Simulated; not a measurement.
# H-capped GaAs nanowire along [112] (32 atoms): cost and accuracy of settings, part 2 of 3

One fixed geometry of H-capped GaAs nanowire along [112] (32 atoms) is solved on a ladder of settings. A setting counts as converged where the r.m.s. difference of forces stays under 1 % of the r.m.s. force.

Kohn-Sham DFT, PBE, PAW (set soft_2), plane waves.

The cell: 8 Ga, 8 As and 16 H. Caps of real hydrogen don't mimic the fractional bonds of a polar compound. Beside vacuum, support functions can miss their usual error bounds without a warning.

So far. Step 4 (Cutoff 350 eV): Forces differ from the reference by 7.6 meV/Å r.m.s., 1.6 % of their size, over a tolerance of 1 %; the energy by +6.5 meV/atom. Step 5 (Support functions low): Forces differ from the reference by 1.6 meV/Å r.m.s., 0.34 % of their size, within a tolerance of 1 %; the energy by -1.8 meV/atom. It took 22 s and 10 cycles; the reference's time can't be set against it, since the two runs asked for unlike analyses.

## (6) Functional r2SCAN (500 eV)

The meta-GGA r2SCAN uses the kinetic energy density as well as the density and its gradient. Besides, the cutoff goes from 420 to 500 eV.

This step: Kohn-Sham DFT, r2SCAN, PAW (set soft_2), plane waves.

The input, input.yaml:

```yaml
crystal:
  lattice:
    - [17.54338, 0.0, 0.0]
    - [0.0, 16.1597, 0.0]
    - [0.0, 0.0, 6.92348]
  atoms:
    [... the 32 atom lines of step 2 ...]
kpoints:
  mp_grid: { grid: [1, 1, 2] }
hamiltonian:
  xc: r2scan
scf:
  occupations: { method: gaussian, width: 0.025 }
output:
  forces: true
  populations: true
  dos:
    method: { smearing: { sigma: 0.08 } }
    de: 0.1
    projected:
      site_lists:
        As: [As]
        Ga: [Ga]
        H: [H]
        wire: [0, 1, 2, 3, 4, 5, 6, 7, 8, 9, 10, 11, 12, 13, 14, 15]
        hydrogen: [16, 17, 18, 19, 20, 21, 22, 23, 24, 25, 26, 27, 28, 29, 30, 31]
  eigenvalues: true
```

Command:

```console
$ dft run input.yaml --threads 8 --pin off --max-ram 15872MiB --backend cpu --events-out ev --progress --plain --runs-dir out
```

Numbers of over 12 decimals in the logs are rounded to 6 here.

The program printed:

```text
[...]
Crystal: 32 atoms, lattice volume = 1962.777 Å³
Basis set: ecut = 500 eV, 49861 PW (Γ), exchange–correlation on 512×480×216 points (64 copies of the dense FFT grid, shifted against one another)
Bands: 152, of which v1, the nominal top of the filled ones, is band 120 counted from 1 (119 counted from 0)
Symmetry: 1 space group operations
[...]
k-points: 2
[...]
SCF iter   1: F=—  HF=-69494.436108 eV  |F-HF|=—  |Δ(HF+E_count)|=         —  Δρ=4.27e-3  dr2=8.04e-1  dr2_τ=8.41e-2  ethr=1.77e-3  ⟨swp⟩=7.0  Hψ=1264  notcnv=0  defer=14
[...]
SCF iter   8: F=—  HF=-69494.099812 eV  |F-HF|=—  |Δ(HF+E_count)|=   8.05e-6  Δρ=3.27e-6  dr2=4.41e-7  dr2_τ=7.05e-9  ethr=6.82e-10  ⟨swp⟩=3.0  Hψ=432  notcnv=0  defer=54
SCF iter   9: F=-69494.099813 eV  HF=-69494.099813 eV  |F-HF|=5.73e-8  |Δ(HF+E_count)|=   9.34e-7  Δρ=1.05e-6  dr2=3.89e-8  dr2_τ=8.10e-10  ethr=4.17e-11  ⟨swp⟩=17.5  Hψ=1862  notcnv=0
SCF 1 converged in 9 iterations: F = -69494.099813 eV  dr2 = 3.89e-8
[...]
SCF converged after 9 iterations
Free energy (F): -69494.099813 eV
[...]
Internal energy: -69494.099813 eV  (E = F + TS)
E sigma→0 (E₀):  -69494.099813 eV
Fermi energy:    -1.647800 eV
[...]
Σ components = -69494.099813   (vs F -69494.099813, Δ=0.00e0)
--- Forces (eV/Å), atoms counted from 1 ---
  atom   1  Ga    -0.26431102    -0.80128122    -0.45902064
  atom   2  As     0.16182322     0.51319082     0.74683428
  atom   3  Ga    -0.41985959    -0.57185688    -0.55630816
  atom   4  As     0.46567392     0.12798799    -0.16944551
[...]
atom  32  H     -0.28502497     0.50946113    -0.13567422
  max |Σ_I F_I| component: 6.22e-5 eV/Å
--- Band table (eV) ---
[...]
--- Löwdin populations: 32 sites ---
  site symbol       q [e]
     0     Ga     12.8948
     1     As     14.9603
     2     Ga     12.8738
[...]
31      H      0.9138
  spilling = 0.004219 (of n_electrons = 240.000000)
```

It took 11 s on 8 threads of AMD EPYC 9R45, shared host; peak memory 6.4 GiB; 83 s of CPU time.

Forces differ from the reference by 107 meV/Å r.m.s., 23 % of their size; the gap by +0.40 eV. It took 11 s and 9 cycles; the reference's time can't be set against it, since the two runs asked for unlike analyses.

## (7) A run with a doubtful setting

A doubtful change is made on purpose, to see how the program answers.

This step: Kohn-Sham DFT, PBE, PAW (set soft_2), plane waves.

input.yaml, the sections that differ from step 6:

```yaml
hamiltonian:
  xc: pbe
scf:
  occupations: { method: gaussian, width: 0.025 }
  max_iter: 50
output:
  forces: true
magnetization:
  spin_polarized: [1, 2]
# crystal, kpoints: as in step 6
```

The program printed:

```text
Error: YAML parse error: error: line 49 column 19: expected string scalar
  --> <input>:49:19
   |
47 |   forces: true
48 | magnetization:
49 |   spin_polarized: [1, 2]
   |                   ^ expected string scalar
```

The job ended after 0.02 s (8 threads; peak memory 0.028 GiB).

The run ended with an error.

The program's message: “Error: YAML parse error: error: line 49 column 19: expected string scalar”

The fault in the input: a value that the key doesn't take (magnetization.spin_polarized = [1, 2]). The fix is to take out magnetization.spin_polarized.

## (8) Other settings

Changed here: hamiltonian.pseudopotentials.kind = "nc" and kpoints.mp_grid.shift = [0.0, 0.0, 0.5].

This step: Kohn-Sham DFT, PBE, norm-conserving pseudopotentials, plane waves.

The input, input.yaml:

```yaml
crystal:
  lattice:
    - [17.54338, 0.0, 0.0]
    - [0.0, 16.1597, 0.0]
    - [0.0, 0.0, 6.92348]
  atoms:
    [... the 32 atom lines of step 2 ...]
kpoints:
  mp_grid: { grid: [1, 1, 2], shift: [0.0, 0.0, 0.5] }
hamiltonian:
  xc: pbe
  pseudopotentials: { kind: nc }
scf:
  occupations: { method: gaussian, width: 0.025 }
output:
  forces: true
  populations: true
  dos:
    method: { smearing: { sigma: 0.08 } }
    de: 0.1
    projected:
      site_lists:
        As: [As]
        Ga: [Ga]
        H: [H]
        wire: [0, 1, 2, 3, 4, 5, 6, 7, 8, 9, 10, 11, 12, 13, 14, 15]
        hydrogen: [16, 17, 18, 19, 20, 21, 22, 23, 24, 25, 26, 27, 28, 29, 30, 31]
  eigenvalues: true
```

The program printed:

```text
[...]
Crystal: 32 atoms, lattice volume = 1962.777 Å³
Basis set: ecut = 1142.878222 eV, 172115 PW (Γ), exchange–correlation on 400×360×160 points (8 copies of the dense FFT grid, shifted against one another)
Bands: 152, of which v1, the nominal top of the filled ones, is band 120 counted from 1 (119 counted from 0)
Symmetry: 1 space group operations
[...]
k-points: 1 of 2 (time reversal used)
[...]
SCF iter   1: F=—  HF=-39996.096756 eV  |F-HF|=—  |Δ(HF+E_count)|=         —  Δρ=2.97e-2  dr2=1.86e1  ethr=3.10e-3  ⟨swp⟩=8.0  Hψ=719  notcnv=0  defer=13
[...]
SCF iter  10: F=—  HF=-39990.058684 eV  |F-HF|=—  |Δ(HF+E_count)|=   7.39e-7  Δρ=2.96e-6  dr2=1.55e-7  ethr=7.59e-10  ⟨swp⟩=2.0  Hψ=204  notcnv=0  defer=24
SCF iter  11: F=-39990.058684 eV  HF=-39990.058684 eV  |F-HF|=6.07e-9  |Δ(HF+E_count)|=   1.32e-7  Δρ=9.31e-7  dr2=1.99e-8  ethr=4.17e-11  ⟨swp⟩=19.0  Hψ=1062  notcnv=0
SCF 1 converged in 11 iterations: F = -39990.058684 eV  dr2 = 1.99e-8
SCF converged after 11 iterations
Free energy (F): -39990.058684 eV
[...]
Internal energy: -39990.058684 eV  (E = F + TS)
E sigma→0 (E₀):  -39990.058684 eV
Fermi energy:    -1.591305 eV
[...]
Σ components = -39990.058684   (vs F -39990.058684, Δ=0.00e0)
--- Forces (eV/Å), atoms counted from 1 ---
  atom   1  Ga    -0.27274173    -0.75412318    -0.46254496
  atom   2  As     0.22121537     0.45661341     0.71999272
  atom   3  Ga    -0.39923662    -0.50868187    -0.54323946
  atom   4  As     0.52949064     0.07445655    -0.16740492
[...]
atom  32  H     -0.03307071     0.41392416    -0.02046185
  max |Σ_I F_I| component: 1.61e-4 eV/Å
--- Band table (eV) ---
[...]
--- Löwdin populations: 32 sites ---
  site symbol       q [e]
     0     Ga     12.8844
     1     As     14.9270
     2     Ga     12.8839
[...]
31      H      0.9314
  spilling = 0.003950 (of n_electrons = 240.000000)
```

The job ended after 16 s (8 threads; peak memory 7.2 GiB; 2 min of CPU time).

Forces differ from the reference by 27 meV/Å r.m.s., 5.8 % of their size; the gap by +0.34 eV. It took 16 s and 11 cycles; the reference's time can't be set against it, since the two runs asked for unlike analyses.

## (9) All settings compared

Differences are against the plane-wave reference (Kohn-Sham DFT, PBE, PAW (set soft_2), plane waves), whose r.m.s. force component is 0.463 eV/Å. Energies are set beside the reference only for runs with its functional, potentials and electron count. Times are for 8 threads of AMD EPYC 9R45, shared host. The reference's time includes the DOS and grids, which some other runs skip.

| run | Δ force, r.m.s. (meV/Å) | share of r.m.s. force (%) | Δ energy (meV/atom) | Δ gap (eV) | cycles | time | host memory (GiB) |
| --- | --- | --- | --- | --- | --- | --- | --- |
| reference | - | - | - | - | 9 | 4.6 s | 3.3 |
| norm-conserving potentials (1143 eV) | 5.11 | 1.10 | - | -0.0023 | 11 | 16 s | 11 |
| cutoff 350 eV | 7.57 | 1.64 | 6.48 | -6.0e-4 | 9 | 3 s | 2.6 |
| support functions low | 1.57 | 0.339 | -1.78 | -2.0e-4 | 10 | 22 s | 2.7 |
| functional r2SCAN (500 eV) | 107 | 23.1 | - | 0.397 | 9 | 11 s | 6.4 |
| hamiltonian.pseudopotentials.kind = "nc" and kpoints.mp_grid.shift = [0.0, 0.0, 0.5] | 26.8 | 5.79 | - | 0.336 | 11 | 16 s | 7.2 |

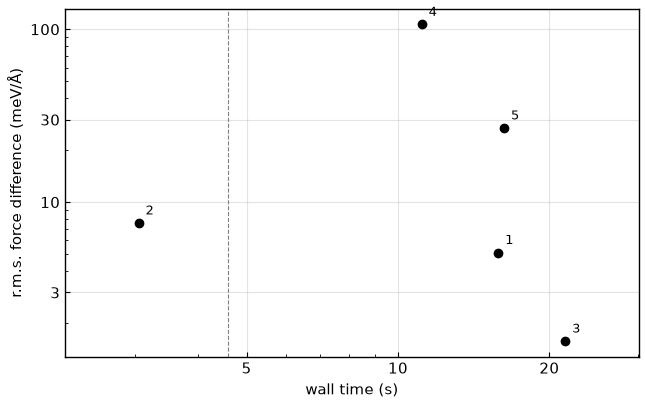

Force difference from the reference against wall time; the dashed line marks the reference's time. Points: 1 norm-conserving potentials (1143 eV); 2 cutoff 350 eV; 3 support functions low; 4 functional r2SCAN (500 eV); 5 hamiltonian.pseudopotentials.kind = "nc" and kpoints.mp_grid.shift = [0.0, 0.0, 0.5].

## (10) What the reference run shows

The comparisons rest on this run, so its electronic structure is set out here.

Length of the force by element:

| element | coordination | atoms | mean length of the force (eV/Å) | spread | least | most |
| --- | --- | --- | --- | --- | --- | --- |
| As | all | 8 | 0.881 | 0.467 | 0.113 | 1.81 |
| Ga | all | 8 | 0.922 | 0.318 | 0.531 | 1.48 |
| H | all | 16 | 0.492 | 0.265 | 0.0839 | 0.970 |

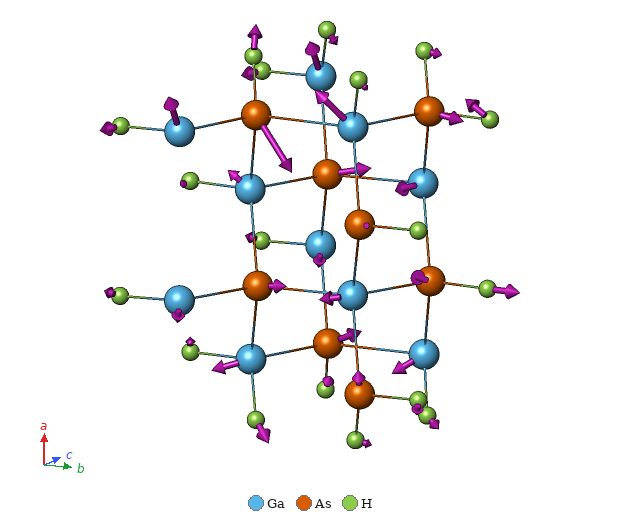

Forces as arrows; the longest in the cell is 1.81 eV/Å. Some periodic images of atoms are drawn too.

Intrinsic-atomic-orbital charges by element:

| element | coordination | atoms | mean charge (e) | spread | least | most |
| --- | --- | --- | --- | --- | --- | --- |
| As | all | 8 | 0.0332 | 0.0813 | -0.0699 | 0.167 |
| Ga | all | 8 | 0.0301 | 0.0127 | 0.0156 | 0.0474 |
| H | all | 16 | -0.0316 | 0.0703 | -0.131 | 0.0639 |

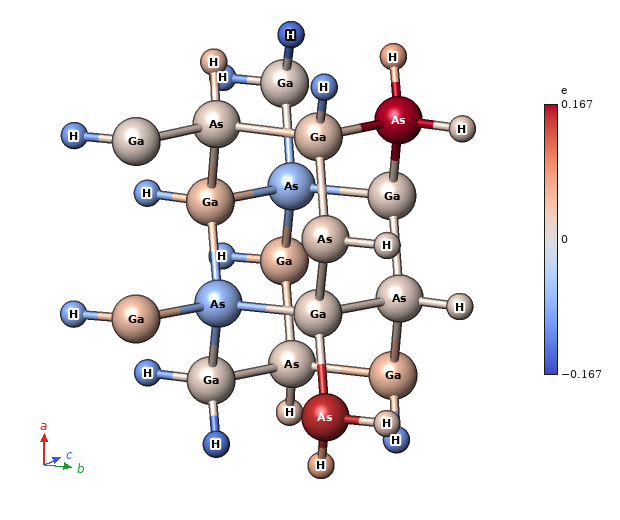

Atoms coloured by intrinsic-atomic-orbital charge. Some periodic images of atoms are drawn too.

By region:

| region | atoms | mean length of the force (eV/Å) | net charge (e) |
| --- | --- | --- | --- |
| wire | 16 | 0.902 | 0.51 |
| hydrogen | 16 | 0.492 | -0.51 |

Density of states as counts of states in windows of 1 eV (from the Fermi level), total and the larger projections:

| from (eV) | to (eV) | total | wire | As p | Ga p | H s | hydrogen | Ga s |
| --- | --- | --- | --- | --- | --- | --- | --- | --- |
| -14 | -13 | 6.4 | 5.8 | 0.0 | 0.3 | 0.6 | 0.6 | 0.4 |
| -13 | -12 | 4.3 | 3.7 | 0.1 | 0.6 | 0.6 | 0.6 | 0.3 |
| -12 | -11 | 6.3 | 5.8 | 0.1 | 1.0 | 0.5 | 0.5 | 0.7 |
| -11 | -10 | 1.7 | 1.6 | 0.0 | 0.3 | 0.0 | 0.0 | 0.1 |
| -10 | -8 | 0.0 | 0.0 | 0.0 | 0.0 | 0.0 | 0.0 | 0.0 |
| -8 | -7 | 8.0 | 6.7 | 3.0 | 0.2 | 1.2 | 1.2 | 3.3 |
| -7 | -6 | 9.3 | 6.1 | 3.5 | 0.2 | 3.0 | 3.0 | 2.3 |
| -6 | -5 | 6.7 | 4.9 | 2.7 | 0.8 | 1.7 | 1.7 | 0.9 |
| -5 | -4 | 8.0 | 5.9 | 3.5 | 1.6 | 2.0 | 2.0 | 0.4 |
| -4 | -3 | 9.1 | 7.6 | 4.4 | 2.9 | 1.4 | 1.4 | 0.1 |
| -3 | -2 | 14.6 | 11.6 | 6.7 | 4.5 | 2.9 | 2.9 | 0.2 |
| -2 | -1 | 8.3 | 6.2 | 3.7 | 2.3 | 2.0 | 2.0 | 0.1 |
| -1 | 1 | 0.0 | 0.0 | 0.0 | 0.0 | 0.0 | 0.0 | 0.0 |
| 1 | 2 | 6.2 | 4.5 | 1.0 | 1.5 | 1.1 | 1.1 | 1.0 |
| 2 | 3 | 17.6 | 11.9 | 4.0 | 4.4 | 3.2 | 3.2 | 1.9 |
| 3 | 4 | 16.3 | 9.4 | 3.7 | 4.2 | 2.3 | 2.3 | 1.1 |

The curve was stored every 0.10 eV, coarse against its broadening of 0.08 eV, so these counts are rough.

Between -26 and -14 eV lie 77 more states.

The stored curve holds about 160 of the 240 electrons; the rest, give or take the few that broadening carries across the Fermi level, lie in deeper levels below its range.

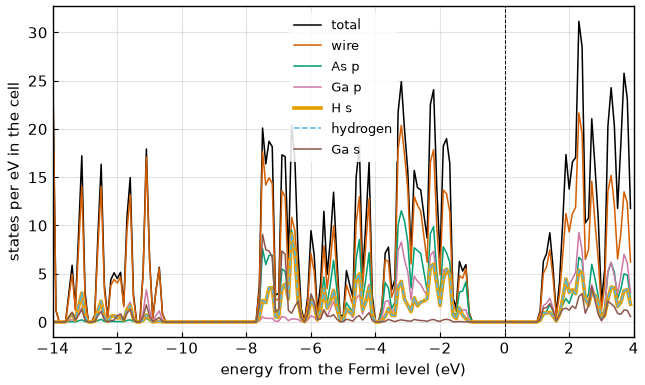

Total and projected density of states, with the broadening of the input.

The levels nearest the highest filled one (over half full), pooled over k-points and spins:

| level less the highest filled one (eV) | occupation |
| --- | --- |
| -0.644 | 2 |
| -0.534 | 2 |
| -0.505 | 2 |
| -0.490 | 2 |
| -0.169 | 2 |
| 0 | 2 |
| 2.44 | 0 |
| 2.58 | 0 |
| 2.68 | 0 |
| 2.98 | 0 |
| 3.10 | 0 |
| 3.12 | 0 |

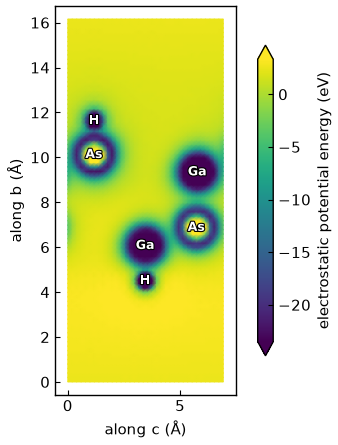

Electrostatic potential energy in the cb plane at fractional x = 0.328, with atoms of Ga and As and H within 0.2 Å of it. With pseudopotentials it is smooth inside the atoms' cores, unlike the true potential.

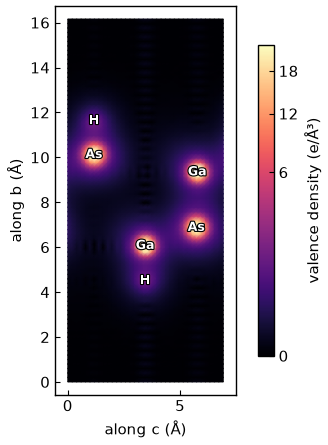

Valence density in the cb plane at fractional x = 0.328, with atoms of Ga and As and H within 0.2 Å of it. It is the smooth field of the valence electrons, not physical close to the nuclei. The colour scale is stretched toward low values.

Mean intrinsic-atomic-orbital charges: As +0.03, Ga +0.03, H -0.03 e. Charges this small depend on the projection, at times even in sign. By these charges the region 'wire' has given 0.51 e to 'hydrogen'; where the regions aren't neutral units, this includes their ionic charge. The largest share in the top eV of filled states is As p (43 % of the projected weight), and in the lowest eV of empty states Ga p (29 % of the projected weight).

[end of part 2 of 3]

[Logs are printed without paths, hosts, clocks, repeated set-up lines and the standing remarks that a program may print on its own settings, such as how far it seeks lower states.]

[Hosts, paths, dates, database ids (printed as entryN), source tags and the programs' standing remarks are cut or masked in the printed files.]
